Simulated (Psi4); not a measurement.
## Run report: C₂H₂F₂ (charge +1), property calculation

System: C₂H₂F₂, charge +1, multiplicity 2, SMILES [CH2+][C](F)F.
Method: B3LYP/aug-cc-pVDZ, UKS (Psi4 1.11).

The geometry comes from this level: GFN2-xTB.

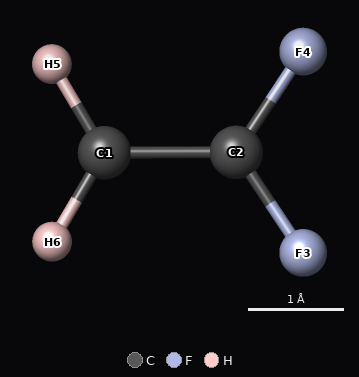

Figure 1. The input geometry (ball-and-stick view, seen on its broad side; atoms are numbered from 1 in the order of the input).

The input (run.py):
```python
import psi4

psi4.set_memory(1600000000)
psi4.set_num_threads(1)
psi4.set_output_file('output.dat', False)

geom = psi4.geometry("""
1 2
C     -0.58815836     1.18652124    -0.47520943
C      0.50967803    -1.02612129     0.41005167
F     -0.75912188    -2.88111424     1.28590194
F      2.88969360    -1.41308050     0.43174573
H      0.58214903     2.71572541    -1.20447364
H     -2.63420263     1.41806938    -0.44801627
units au
symmetry c1
""")

psi4.set_options({
    'basis': 'aug-cc-pVDZ',
    'reference': 'uks',
    'puream': True,
    'scf_type': 'pk',
    'dft_radial_points': 99,
    'dft_spherical_points': 590,
    'd_convergence': 1e-10,
    'e_convergence': 1e-10,
    'maxiter': 150,
})

e, wfn = psi4.energy("b3lyp", molecule=geom, return_wfn=True)
psi4.oeprop(wfn, "DIPOLE", "QUADRUPOLE", "MULLIKEN_CHARGES", "LOWDIN_CHARGES")
print('E =', round(e, 9))
for k, v in sorted(psi4.core.scalar_variables().items()):
    print(f'{k:45s} {v:18.10f}')
```

Hardware: 1 thread of Intel Xeon @ 2.90GHz (Ice Lake), 64 GiB of memory available, shared host.

Launched with:
```bash
python run.py
```

What the program printed:
```
Psi4 1.11 release

   => Loading Basis Set <=

    Name: AUG-CC-PVDZ
    Role: ORBITAL
    Keyword: BASIS

         ---------------------------------------------------------
                                   SCF
                              UKS Reference
                        1 Threads,   1525 MiB Core
         ---------------------------------------------------------

  ==> Geometry <==

    Molecular point group: c1
    Full point group: C1

    Geometry (in Bohr), charge = 1, multiplicity = 2:

       Center              X                  Y                   Z               Mass
    ------------   -----------------  -----------------  -----------------  -----------------
         C           -1.173475463438     2.365852668909    -0.946762168509    12.000000000000
         C           -0.075639073438     0.153210138909    -0.061501068509    12.000000000000
         F           -1.344438983438    -1.701782811091     0.814349201491    18.998403162730
         F            2.304376496562    -0.233749071091    -0.039807008509    18.998403162730
         H           -0.003168073438     3.895056838909    -1.676026378509     1.007825032230
         H           -3.219519733438     2.597400808909    -0.919569008509     1.007825032230

  Running in c1 symmetry.

  Rotational constants: A =      0.37572  B =      0.34449  C =      0.17971 [cm^-1]
  Rotational constants: A =  11263.91806  B =  10327.45680  C =   5387.68979 [MHz]
  Nuclear repulsion =  118.497687052403251

  Charge       = 1
  Multiplicity = 2
  Electrons    = 31
  Nalpha       = 16
  Nbeta        = 15

  ==> Algorithm <==

  SCF Algorithm Type is PK.
  DIIS enabled.
  MOM disabled.
  Fractional occupation disabled.
  Guess Type is SAD.
  Energy threshold   = 1.00e-10
  Density threshold  = 1.00e-10
  Integral threshold = 1.00e-12

  ==> Primary Basis <==

  Basis Set: AUG-CC-PVDZ
    Blend: AUG-CC-PVDZ
    Number of shells: 46
    Number of basis functions: 110
    Number of Cartesian functions: 118
    Spherical Harmonics?: true
    Max angular momentum: 2

  ==> DFT Potential <==

   => LibXC <=

    Version 7.1.2

   => Composite Functional: B3LYP <=

    B3LYP Hyb-GGA Exchange-Correlation Functional

    Deriv               =              1
    GGA                 =           TRUE
    Meta                =          FALSE

    Exchange Hybrid     =           TRUE
    MP2 Hybrid          =          FALSE

   => Exchange Functionals <=

    0.0800   Slater exchange
    0.7200         Becke 88

   => Exact (HF) Exchange <=

    0.2000               HF

   => Correlation Functionals <=

    0.1900   Vosko, Wilk & Nusair (VWN5_RPA)
    0.8100   Lee, Yang & Parr

   => LibXC Density Thresholds  <==

    XC_HYB_GGA_XC_B3LYP:  1.00E-15

   => Molecular Quadrature <=

    Radial Scheme          =       TREUTLER
    Pruning Scheme         =           NONE
    Nuclear Scheme         =       TREUTLER

    Blocking Scheme        =         OCTREE
    BS radius alpha        =              1
    Pruning alpha          =              1
    Radial Points          =             99
    Spherical Points       =            590
    Total Points           =         338718
    Total Blocks           =           2475
    Max Points             =            256
    Max Functions          =            110
    Weights Tolerance      =       1.00E-15

  ==> Integral Setup <==

  Using in-core PK algorithm.
   Calculation information:
      Number of atoms:                   6
      Number of AO shells:              46
      Number of primitives:            114
      Number of atomic orbitals:       118
      Number of basis functions:       110

      Integral cutoff                 1.00e-12
      Number of threads:                 1

  Performing in-core PK
  Using 37277130 doubles for integral storage.
  We computed 584173 shell quartets total.
  Whereas there are 584821 unique shell quartets.

  ==> DiskJK: Disk-Based J/K Matrices <==

    J tasked:                  Yes
    K tasked:                  Yes
    wK tasked:                  No
    Memory [MiB]:             1117
    Schwarz Cutoff:          1E-12

  Cached 2.7% of DFT collocation blocks in 0.027 [GiB].

  Minimum eigenvalue in the overlap matrix is 1.1008877131E-04.
  Reciprocal condition number of the overlap matrix is 1.2953598828E-05.
    Using symmetric orthogonalization.

  ==> Pre-Iterations <==

  SCF Guess: Superposition of Atomic Densities via on-the-fly atomic UHF (no occupation information).

   -------------------------
    Irrep   Nso     Nmo
   -------------------------
     A        110     110
   -------------------------
    Total     110     110
   -------------------------

  ==> Iterations <==

                        Total Energy        Delta E     RMS |[F,P]|

   @UKS iter SAD:  -276.72351828873917   -2.76724e+02   0.00000e+00
   @UKS iter   1:  -276.63407450724259    8.94438e-02   4.01062e-03 DIIS/ADIIS
   @UKS iter   2:  -276.60882583309467    2.52487e-02   4.33962e-03 DIIS/ADIIS
   @UKS iter   3:  -276.72776661051932   -1.18941e-01   5.46018e-04 DIIS/ADIIS
   @UKS iter   4:  -276.72936718570134   -1.60058e-03   1.33347e-04 DIIS/ADIIS
   @UKS iter   5:  -276.72946037069801   -9.31850e-05   8.12855e-05 DIIS
   @UKS iter   6:  -276.72948600957972   -2.56389e-05   1.68514e-05 DIIS
   @UKS iter   7:  -276.72948785789242   -1.84831e-06   3.86336e-06 DIIS
   @UKS iter   8:  -276.72948803178883   -1.73896e-07   6.20896e-07 DIIS
   @UKS iter   9:  -276.72948803515203   -3.36320e-09   5.52852e-07 DIIS
   @UKS iter  10:  -276.72948803632551   -1.17348e-09   1.25986e-07 DIIS
   @UKS iter  11:  -276.72948803640151   -7.59997e-11   1.85886e-08 DIIS
   @UKS iter  12:  -276.72948803640418   -2.67164e-12   3.72652e-09 DIIS
   @UKS iter  13:  -276.72948803640452   -3.41061e-13   7.43081e-10 DIIS
   @UKS iter  14:  -276.72948803640458   -5.68434e-14   3.00241e-10 DIIS
   @UKS iter  15:  -276.72948803640463   -5.68434e-14   7.60110e-11 DIIS
  Energy and wave function converged.

  ==> Post-Iterations <==

   Electrons on quadrature grid:
      Nalpha   =   16.0000000441 ; deviation = 4.415e-08
      Nbeta    =   15.0000000510 ; deviation = 5.101e-08
      Ntotal   =   31.0000000952 ; deviation = 9.516e-08

   @Spin Contamination Metric:   1.995380379E-03
   @S^2 Expected:                7.500000000E-01
   @S^2 Observed:                7.519953804E-01
   @S   Expected:                5.000000000E-01
   @S   Observed:                5.000000000E-01

    Orbital Energies [Eh]
    ---------------------

    Alpha Occupied:

       1A    -25.062769     2A    -25.062662     3A    -10.715380
       4A    -10.549647     5A     -1.626592     6A     -1.559973
       7A     -1.111915     8A     -0.956167     9A     -0.897437
      10A     -0.851285    11A     -0.838842    12A     -0.757864
      13A     -0.748230    14A     -0.736161    15A     -0.712089
      16A     -0.597567

    Alpha Virtual:

      17A     -0.320944    18A     -0.197717    19A     -0.157371
      20A     -0.146031    21A     -0.124409    22A     -0.116742
      23A     -0.109854    24A     -0.084344    25A     -0.065808
      26A     -0.062701    27A     -0.038798    28A     -0.032083
      29A     -0.024169    30A     -0.016824    31A      0.015198
      32A      0.031597    33A      0.033091    34A      0.056395
      35A      0.061109    36A      0.084972    37A      0.099723
      38A      0.105199    39A      0.150993    40A      0.152051
      41A      0.164319    42A      0.166692    43A      0.195162
      44A      0.201521    45A      0.202120    46A      0.203415
      47A      0.232578    48A      0.260189    49A      0.282781
      50A      0.305531    51A      0.314557    52A      0.343728
      53A      0.360781    54A      0.377963    55A      0.436801
      56A      0.454419    57A      0.541325    58A      0.556947
      59A      0.589453    60A      0.625334    61A      0.668847
      62A      0.753504    63A      0.876953    64A      0.890605
      65A      0.909709    66A      0.971684    67A      0.975065
      68A      0.984928    69A      1.042739    70A      1.050752
      71A      1.065479    72A      1.080882    73A      1.100519
      74A      1.151916    75A      1.177089    76A      1.229678
      77A      1.259112    78A      1.292358    79A      1.324888
      80A      1.381155    81A      1.445789    82A      1.467423
      83A      1.483538    84A      1.507459    85A      1.516899
      86A      1.544847    87A      1.612270    88A      1.657181
      89A      1.764383    90A      1.795254    91A      1.905613
      92A      1.952165    93A      2.028113    94A      2.110301
      95A      2.115889    96A      2.282021    97A      2.595340
      98A      2.620192    99A      2.837079   100A      3.217539
     101A      4.173134   102A      4.180928   103A      4.208025
     104A      4.224167   105A      4.231017   106A      4.248853
     107A      4.254087   108A      4.306682   109A      4.370031
     110A      4.476726

    Beta Occupied:

       1A    -25.059859     2A    -25.059752     3A    -10.712023
       4A    -10.539566     5A     -1.620641     6A     -1.553951
       7A     -1.081587     8A     -0.948307     9A     -0.893630
      10A     -0.829301    11A     -0.829105    12A     -0.743570
      13A     -0.738525    14A     -0.729396    15A     -0.707129

    Beta Virtual:

      16A     -0.470523    17A     -0.268461    18A     -0.192526
      19A     -0.154017    20A     -0.142336    21A     -0.123828
      22A     -0.109759    23A     -0.105730    24A     -0.079598
      25A     -0.057607    26A     -0.056276    27A     -0.037850
      28A     -0.029517    29A     -0.020458    30A     -0.016206
      31A      0.016657    32A      0.034384    33A      0.034437
      34A      0.062215    35A      0.063645    36A      0.087294
      37A      0.100673    38A      0.105275    39A      0.153381
      40A      0.161236    41A      0.167058    42A      0.167152
      43A      0.200817    44A      0.205298    45A      0.208752
      46A      0.214848    47A      0.238165    48A      0.264861
      49A      0.283572    50A      0.309573    51A      0.322366
      52A      0.346113    53A      0.377294    54A      0.380179
      55A      0.437464    56A      0.460596    57A      0.559580
      58A      0.564983    59A      0.590559    60A      0.625445
      61A      0.676441    62A      0.756779    63A      0.880977
      64A      0.913826    65A      0.915006    66A      0.975926
      67A      0.976815    68A      0.988586    69A      1.044705
      70A      1.056897    71A      1.079675    72A      1.088981
      73A      1.114691    74A      1.158776    75A      1.178609
      76A      1.230162    77A      1.267362    78A      1.305596
      79A      1.333896    80A      1.384953    81A      1.464291
      82A      1.469963    83A      1.499588    84A      1.515202
      85A      1.527284    86A      1.560789    87A      1.613091
      88A      1.658489    89A      1.786413    90A      1.802638
      91A      1.921681    92A      1.954972    93A      2.038066
      94A      2.113209    95A      2.119247    96A      2.287994
      97A      2.604438    98A      2.625873    99A      2.839181
     100A      3.221042   101A      4.179257   102A      4.188083
     103A      4.215093   104A      4.228615   105A      4.238135
     106A      4.250782   107A      4.260848   108A      4.311034
     109A      4.371288   110A      4.482564

    Final Occupation by Irrep:
              A
    DOCC [    15 ]
    SOCC [     1 ]
    NA   [    16 ]
    NB   [    15 ]

  @UKS Final Energy:  -276.72948803640463

   => Energetics <=

    Nuclear Repulsion Energy =            118.4976870524032506
    One-Electron Energy =                -606.9841586099137203
    Two-Electron Energy =                 237.7215031531711418
    DFT Exchange-Correlation Energy =     -25.9645196320653291
    Empirical Dispersion Energy =           0.0000000000000000
    VV10 Nonlocal Energy =                  0.0000000000000000
    Total Energy =                       -276.7294880364046321

  UHF NO Occupations:
  HONO-2 :   14  A 1.9998650
  HONO-1 :   15  A 1.9994173
  HONO-0 :   16  A 1.0000000
  LUNO+0 :   17  A 0.0005827
  LUNO+1 :   18  A 0.0001350
  LUNO+2 :   19  A 0.0001266
  LUNO+3 :   20  A 0.0000819

Computation Completed

Properties will be evaluated at   0.000000,   0.000000,   0.000000 [a0]

Properties computed using the SCF density matrix

 Multipole Moments:

 ------------------------------------------------------------------------------------
     Multipole            Electronic (a.u.)      Nuclear  (a.u.)        Total (a.u.)
 ------------------------------------------------------------------------------------

 L = 1.  Multiply by 2.5417464519 to convert [e a0] to [Debye]
 Dipole X            :          1.3807441           -2.0779374           -0.6971933
 Dipole Y            :         -2.7803941            4.1870476            1.4066535
 Dipole Z            :          1.1116094           -1.6742951           -0.5626857
 Magnitude           :                                                    1.6677433

 ------------------------------------------------------------------------------------

	total time  =         48 seconds =       0.80 minutes

Properties will be evaluated at   0.000000,   0.000000,   0.000000 [a0]
OEProp: No title given, name of density matrix used for the following properties is 'SCF alpha density'

 Multipole Moments:

 ------------------------------------------------------------------------------------
     Multipole            Electronic (a.u.)      Nuclear  (a.u.)        Total (a.u.)
 ------------------------------------------------------------------------------------

 L = 1.  Multiply by 2.5417464519 to convert [e a0] to [Debye]
 Dipole X            :          1.3807441           -2.0779374           -0.6971933
 Dipole Y            :         -2.7803941            4.1870476            1.4066535
 Dipole Z            :          1.1116094           -1.6742951           -0.5626857
 Magnitude           :                                                    1.6677433

 L = 2.  Multiply by 1.3450342976 to convert [e a0^2] to [Debye ang]
 Quadrupole XX       :        -94.6764904           82.7209179          -11.9555725
 Quadrupole XY       :          7.5274869           -9.3581998           -1.8307129
 Quadrupole XZ       :          1.6767977           -1.0193536            0.6574440
 Quadrupole YY       :        -91.5987479           82.1986822           -9.4000657
 Quadrupole YZ       :         32.9026680          -34.8015072           -1.8988392
 Quadrupole ZZ       :        -28.3352243           15.0382605          -13.2969639
 Traceless XX        :        -23.1396695           22.7349644           -0.4047052
 Traceless YY        :        -20.0619270           22.2127287            2.1508017
 Traceless ZZ        :         43.2015966          -44.9476931           -1.7460965

 ------------------------------------------------------------------------------------
  Mulliken Charges: (a.u.)
   Center  Symbol    Alpha    Beta     Spin     Total
       1     C     3.02736  2.31682  0.71054  0.65583
       2     C     2.46386  2.23143  0.23243  1.30470
       3     F     4.63966  4.56670  0.07296 -0.20636
       4     F     4.63951  4.56654  0.07297 -0.20604
       5     H     0.61496  0.65941 -0.04445 -0.27437
       6     H     0.61465  0.65910 -0.04445 -0.27375

   Total alpha = 16.00000, Total beta = 15.00000, Total charge =  1.00000

  Lowdin Charges: (a.u.)
   Center  Symbol    Alpha    Beta     Spin     Total
       1     C     3.02290  2.50592  0.51698  0.47118
       2     C     3.21671  2.94533  0.27138 -0.16205
       3     F     4.38652  4.30694  0.07959  0.30654
       4     F     4.38638  4.30678  0.07960  0.30683
       5     H     0.49375  0.46752  0.02623  0.03873
       6     H     0.49373  0.46750  0.02623  0.03877

  Total alpha = 16.00000, Total beta = 15.00000, Total charge =  1.00000
```

Standard output:
```
E = -276.729488036
CURRENT ENERGY                                   -276.7294880364
CURRENT REFERENCE ENERGY                         -276.7294880364
DD SOLVATION ENERGY                                 0.0000000000
DFT FUNCTIONAL TOTAL ENERGY                      -276.7294880364
DFT TOTAL ENERGY                                 -276.7294880364
DFT VV10 ENERGY                                     0.0000000000
DFT XC ENERGY                                     -25.9645196321
GRID ELECTRONS ALPHA                               16.0000000441
GRID ELECTRONS BETA                                15.0000000510
GRID ELECTRONS TOTAL                               31.0000000952
NUCLEAR REPULSION ENERGY                          118.4976870524
ONE-ELECTRON ENERGY                              -606.9841586099
PCM POLARIZATION ENERGY                             0.0000000000
PE ENERGY                                           0.0000000000
SCF ITERATION ENERGY                             -276.7294880364
SCF ITERATIONS                                     15.0000000000
SCF TOTAL ENERGY                                 -276.7294880364
TWO-ELECTRON ENERGY                               237.7215031532
XC GRID RADIAL POINTS                              99.0000000000
XC GRID SPHERICAL POINTS                          590.0000000000
XC GRID TOTAL POINTS                           338718.0000000000
```

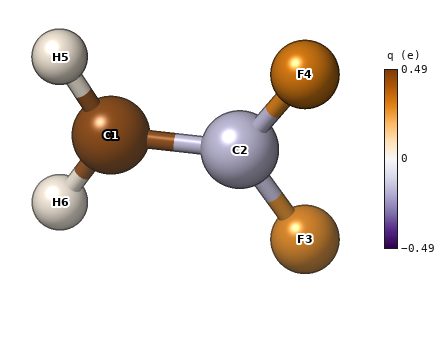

Figure 2. Löwdin charges, as the colour of each atom (ball-and-stick view, seen at a tilt; atoms are numbered from 1 in the order of the input). By element: C −0.16 to +0.47, F +0.31 and H +0.04 e.

Summary:

```csv
quantity,value
outcome,converged
total energy,−276.729488 hartree
basis functions,110
⟨S²⟩,0.752
wall time,49 s
peak memory,0.55 GiB
```
